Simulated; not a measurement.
PH$_{3}$SO: several calculations on one system

**1. Relaxation**

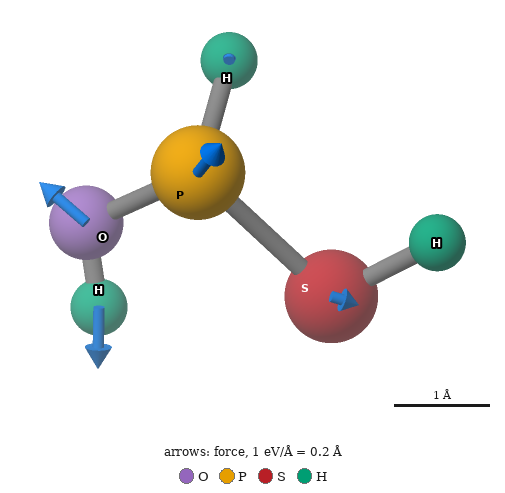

Starting geometry of PH3SO with the computed forces as blue arrows. A ball-and-stick model, seen at a tilt.

The run was meant to prepare an end point of a later path (torsion) calculation, from a guessed geometry; whether the relaxed structure still is that end point isn't judged here.

Theory: RKS LDA/def2-mTZVP.

Input file:
```yaml
crystal:
  periodic: [false, false, false]
  atoms:
    - { symbol: O, position_ang: [-1.4, 0.3434, -0.5246] }
    - { symbol: P, position_ang: [-0.042, 0.842, 0.1079] }
    - { symbol: S, position_ang: [0.5847, -1.0798, 0.6149] }
    - { symbol: H, position_ang: [-1.6822, -0.4242, -0.1009] }
    - { symbol: H, position_ang: [0.7038, 1.0044, -1.1065] }
    - { symbol: H, position_ang: [1.8777, -0.7499, 0.963] }
basis:
  gaussian: { orbitals: def2-mTZVP }
hamiltonian:
  xc: lda
relax:
  f_tol: 0.015
  max_steps: 40
```

Run as
```bash
dft run input.yaml --threads 1 --pin off --max-ram 2048MiB --backend cpu --events-out ev --progress --plain --runs-dir out
```

**Is this structure relaxed? If not, where do the atoms go?**

It isn't relaxed: the largest force vector, on H4, is 3.41 eV/Å. The final displacements have little in common with the starting forces (cosine between the two patterns 0.01). The atom that moves furthest after the best rigid fit is S3 (1.02 Å). Largest moves by element: S 1.02 Å, H 0.77 Å, O 0.29 Å, P 0.16 Å. Some distances before and after: O1–P2 1.579 → 1.666 Å, O1–H4 0.921 → 0.978 Å, P2–S3 2.084 → 2.136 Å, S3–H6 1.379 → 1.367 Å. Bond angles that change, for instance: O1–P2–S3 93.7° → 105.6°, S3–P2–H5 98.9° → 91.1°, O1–P2–H5 98.3° → 93.5°. Among other motions, groups turn about P2–S3 by about 85°, O1–P2 by about 70°. Over 9 accepted moves (10 points after the start) the energy falls by 18.0 kcal/mol. The largest force component goes from 2.7 to 0.0046 eV/Å. The line search rejected the trial step at point 7 of the run, counted from 0. Cost: 16 s on 1 thread of Intel(R) Xeon(R) Platinum 8375C CPU @ 2.90GHz (Ice Lake) (shared host), peak memory 0.14 GiB.

**2. Relaxation**

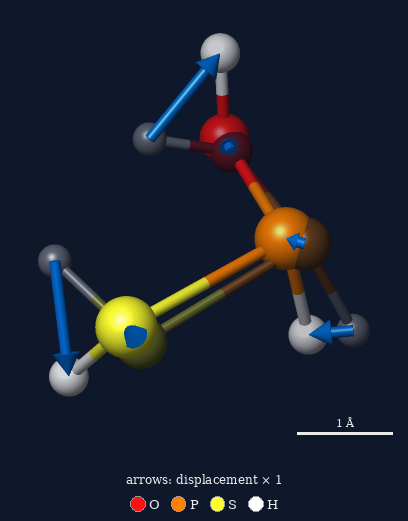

A relaxation of PH3SO. The starting structure is drawn faded, the final one solid; blue arrows show the displacements, at their true length. The two geometries are superimposed by the best rigid fit.

Style: ball-and-stick. Shown at a tilt.

The run was meant to prepare an end point of a later path (torsion) calculation, from a guessed geometry; whether the relaxed structure still is that end point isn't judged here.

Method: RKS LDA/def2-mTZVP.

The input:
```yaml
crystal:
  periodic: [false, false, false]
  atoms:
    - { symbol: O, position_ang: [-1.4, 0.3434, -0.5246] }
    - { symbol: P, position_ang: [-0.042, 0.842, 0.1079] }
    - { symbol: S, position_ang: [0.5847, -1.0798, 0.6149] }
    - { symbol: H, position_ang: [-1.6822, -0.4242, -0.1009] }
    - { symbol: H, position_ang: [0.7038, 1.0044, -1.1065] }
    - { symbol: H, position_ang: [-0.60648, -1.72193, 0.34917] }
basis:
  gaussian: { orbitals: def2-mTZVP }
hamiltonian:
  xc: lda
relax:
  f_tol: 0.015
  max_steps: 40
```

Launched with:
```bash
dft run input.yaml --threads 1 --pin off --max-ram 2048MiB --backend cpu --events-out ev --progress --plain --runs-dir out
```

Q: Which element moves most?

A: Hydrogen: up to 1.23 Å, against 0.44 Å for sulfur.

Q: What did the optimiser do to the structure, and how much energy did it gain?

A: H6 moves most after the best rigid fit: 1.23 Å. By element the largest moves are H 1.23 Å, S 0.44 Å, O 0.21 Å, P 0.20 Å. Near-neighbour distances that change, for instance: O1–P2 1.579 → 1.666 Å, O1–H4 0.921 → 0.979 Å, P2–S3 2.084 → 2.132 Å, S3–H6 1.379 → 1.370 Å. Bond angles that change, for instance: O1–P2–S3 93.7° → 105.2°, O1–P2–H5 98.3° → 92.7°, P2–S3–H6 97.1° → 99.3°. Among other motions, groups turn about P2–S3 by about 70°, O1–P2 by about 65°. Over 11 accepted moves (13 points after the start) the energy falls by 23.0 kcal/mol. Largest force component: 2.7 eV/Å at the start, 0.0088 eV/Å at the end. The line search rejected the trial steps at points 10, 12 of the run, counted from 0.

**3. Path**

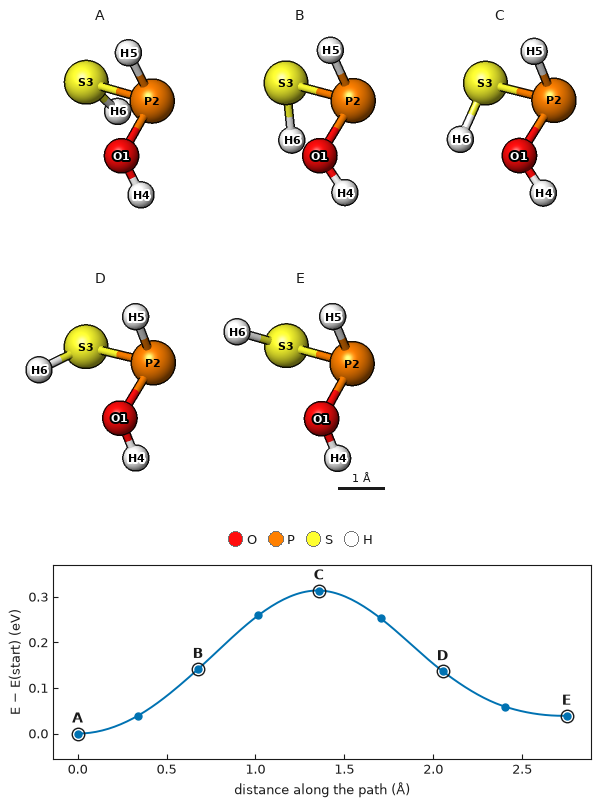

A nudged-elastic-band calculation for PH3SO. Images are numbered from 0 (start) to 8 (end). Frames A to E are images 0, 2, 4, 6, 8. A ball-and-stick model, seen from a free direction.

Theory: RKS LDA/def2-mTZVP.

Input
```yaml
crystal:
  periodic: [false, false, false]
  atoms:
    - { symbol: O, position_ang: [-1.371408, 0.077409, -0.536657] }
    - { symbol: P, position_ang: [0.065648, 0.725653, 0.00151] }
    - { symbol: S, position_ang: [1.428689, -0.914869, 0.117713] }
    - { symbol: H, position_ang: [-1.996756, 0.006407, 0.212116] }
    - { symbol: H, position_ang: [0.518207, 1.044009, -1.322324] }
    - { symbol: H, position_ang: [1.39762, -1.002708, 1.481442] }
basis:
  gaussian: { orbitals: def2-mTZVP }
hamiltonian:
  xc: lda
neb:
  order_check: false
  images: 7
  f_tol: 0.05
  max_iterations: 60
  final_atoms:
    - { symbol: O, position_ang: [-1.29684667, -0.06995356, -0.42732136] }
    - { symbol: P, position_ang: [-0.00372674, 0.90518629, -0.03695869] }
    - { symbol: S, position_ang: [1.25792699, -0.30059368, 1.1878314] }
    - { symbol: H, position_ang: [-2.04027319, 0.1106654, 0.18325685] }
    - { symbol: H, position_ang: [0.65952026, 0.63824429, -1.28185037] }
    - { symbol: H, position_ang: [1.46539935, -1.34764775, 0.32884217] }
  initial_path:
    images:
      - { positions_ang: [[-1.371408, 0.077409, -0.536657], [0.065648, 0.725653, 0.00151], [1.428689, -0.914869, 0.117713], [-1.996756, 0.006407, 0.212116], [0.518207, 1.044009, -1.322324], [1.39762, -1.002708, 1.481442]] }
      - { positions_ang: [[-1.35504639, 0.13649699, -0.47453319], [0.08605071, 0.76965578, -0.02390888], [1.32731154, -0.9298748, 0.12156199], [-1.84527759, -0.11363454, 0.20456666], [0.50394099, 1.06343295, -1.36232903], [1.32502074, -0.99017538, 1.48844245]] }
      - { positions_ang: [[-1.33868478, 0.19558498, -0.41240938], [0.10645342, 0.81365856, -0.04932777], [1.22593408, -0.94488061, 0.12541098], [-1.69379917, -0.23367608, 0.19701733], [0.48967497, 1.0828569, -1.40233406], [1.25242148, -0.97764276, 1.4954429]] }
      - { positions_ang: [[-1.32232317, 0.25467298, -0.35028557], [0.12685612, 0.85766134, -0.07474665], [1.12455663, -0.95988641, 0.12925997], [-1.54232076, -0.35371761, 0.18946799], [0.47540896, 1.10228085, -1.44233909], [1.17982222, -0.96511014, 1.50244335]] }
      - { positions_ang: [[-1.30596156, 0.31376097, -0.28816177], [0.14725883, 0.90166413, -0.10016554], [1.02317917, -0.97489222, 0.13310896], [-1.39084235, -0.47375915, 0.18191866], [0.46114294, 1.1217048, -1.48234412], [1.10722297, -0.95257753, 1.5094438]] }
      - { positions_ang: [[-1.30368284, 0.21783233, -0.32295166], [0.10951244, 0.90254467, -0.08436382], [1.08186612, -0.80631758, 0.39678957], [-1.55320006, -0.32765301, 0.18225321], [0.51073727, 1.00083967, -1.43222068], [1.19676706, -1.05134508, 1.21429339]] }
      - { positions_ang: [[-1.30140411, 0.1219037, -0.35774156], [0.07176605, 0.90342521, -0.06856211], [1.14055308, -0.63774295, 0.66047018], [-1.71555777, -0.18154687, 0.18258776], [0.5603316, 0.87997455, -1.38209725], [1.28631116, -1.15011264, 0.91914299]] }
      - { positions_ang: [[-1.29912539, 0.02597507, -0.39253146], [0.03401965, 0.90430575, -0.0527604], [1.19924003, -0.46916831, 0.92415079], [-1.87791548, -0.03544074, 0.1829223], [0.60992593, 0.75910942, -1.33197381], [1.37585525, -1.24888019, 0.62399258]] }
      - { positions_ang: [[-1.29684667, -0.06995356, -0.42732136], [-0.00372674, 0.90518629, -0.03695869], [1.25792699, -0.30059368, 1.1878314], [-2.04027319, 0.1106654, 0.18325685], [0.65952026, 0.63824429, -1.28185037], [1.46539935, -1.34764775, 0.32884217]] }
```

Launched with:
```bash
dft run input.yaml --threads 1 --pin off --max-ram 2048MiB --backend cpu --events-out ev --progress --plain --runs-dir out
```

Q: What happens along the path, and what is the barrier?

A: The energy climbs by 0.31 eV to image 4 and then falls by 0.27 eV, so the end point sits at +0.04 eV. The motion is a rotation about the P2–S3 bond by about 160°. No bond forms or breaks between the ends. Among the angles between lasting bonds that change up to the highest image: O1–P2–S3 105.6° → 100.3°, P2–S3–H6 95.1° → 90.4°. The band converged in 14 iterations. The largest component of the band force went from 180 to 0.048 eV/Å. The climbing image converged on the top of the path. Its vibrational analysis gives one imaginary mode (367i cm⁻¹), as a transition state must have.
